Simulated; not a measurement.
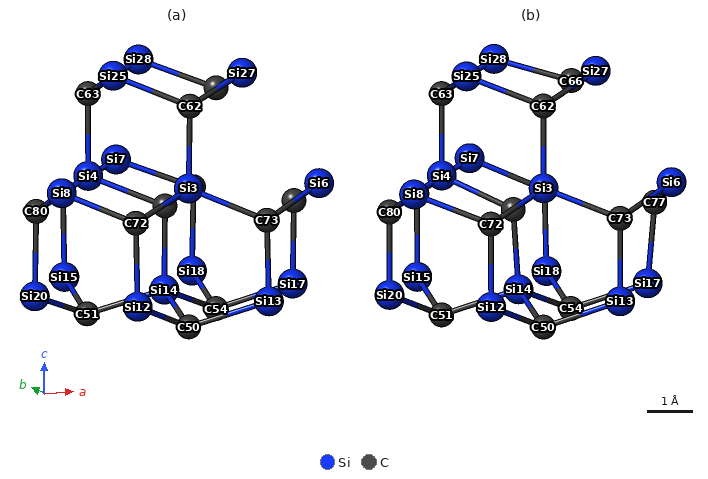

The structure of a defect cell of composition Si₄₇C₄₈ before (left) and after (right) a relaxation, at one scale.

A ball-and-stick model of the atoms within 4.2 Å of the atom that moves most (axes of the cell of the calculation (origin shifted)), seen slightly off an axis.

Method: DFT, PBEsol, PAW, plane waves. Set-up: plane-wave cutoff 420 eV; k-point mesh 1 × 1 × 1; mesh shifted by (0.25, 0.25, 0.25); collinear spin; atoms relaxed in a fixed cell; force threshold 0.03 eV/Å; at most 80 steps.

**Summarise the run.**

After 5 geometry steps the energy has fallen by 1.942 eV per cell of the calculation. Largest force component: 1.6 eV/Å at the start, 0.0066 eV/Å at the end. The largest move is that of a C atom, 0.18 Å along [−3 −1 −1]. By element the largest moves are C 0.18 Å, Si 0.07 Å. The cell doesn't change. Near-neighbour distances that change, for instance: C–Si 1.918 → 1.838 Å, C–Si 1.959 → 1.883 Å, C–Si 1.837 → 1.888 Å, C–Si 1.892 → 1.842 Å. Among the angles between lasting bonds that change: C–Si–C 108.5° → 102.1°, C–Si–C 109.9° → 103.6°, Si–C–Si 108.8° → 114.7°. The program noted that the starting moments weren't kept. The run took 11 s on 1 × NVIDIA GB300 Max-Q with 8 threads of Arm Neoverse-V2, peak memory 1.9 GiB.
